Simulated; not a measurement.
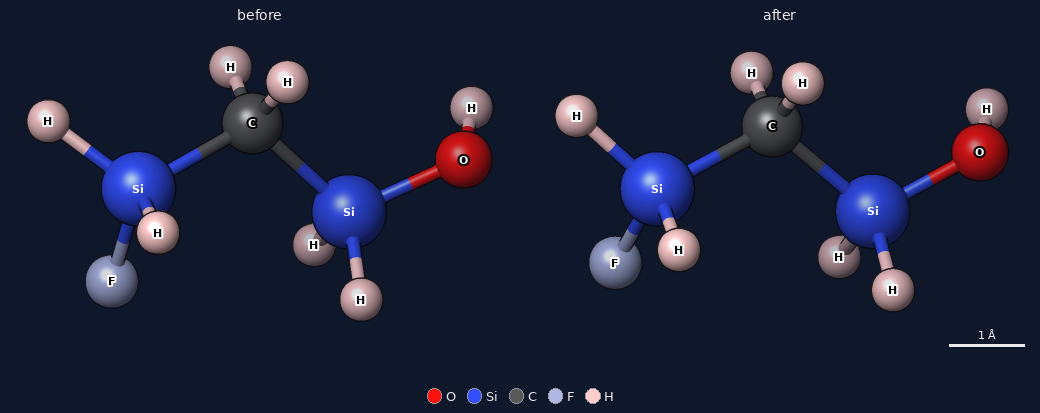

The structure of CH₇FOSi₂ before (left) and after (right) a relaxation, at one scale.

The picture is a ball-and-stick view, seen at a tilt.

The start comes from PBE-D4/def2-SVP.

Computed with RKS PBE0-D4/def2-TZVP. (force threshold 0.005 eV/Å; at most 150 steps)

> Describe what moved and what it gained.

The energy falls by 0.089 eV in 15 geometry steps. The largest force component goes from 1.2 to 0.002 eV/Å. The F atom moves most after the best rigid fit: 0.37 Å. Largest moves by element: F 0.37 Å, H 0.31 Å, O 0.11 Å, Si 0.10 Å, C 0.04 Å. Some distances before and after: F–Si 1.648 → 1.604 Å, O–Si 1.686 → 1.650 Å, C–Si 1.896 → 1.870 Å, C–Si 1.875 → 1.854 Å. Among the angles between lasting bonds that change: Si–O–H 115.2° → 117.9°, Si–C–Si 113.4° → 115.8°.

The PBE0-D4/def2-TZVP relaxation behind this (12 atoms in its input) took 56 s of wall time on 4 threads of Arm Neoverse V1. The host was shared, and the program was a development build.
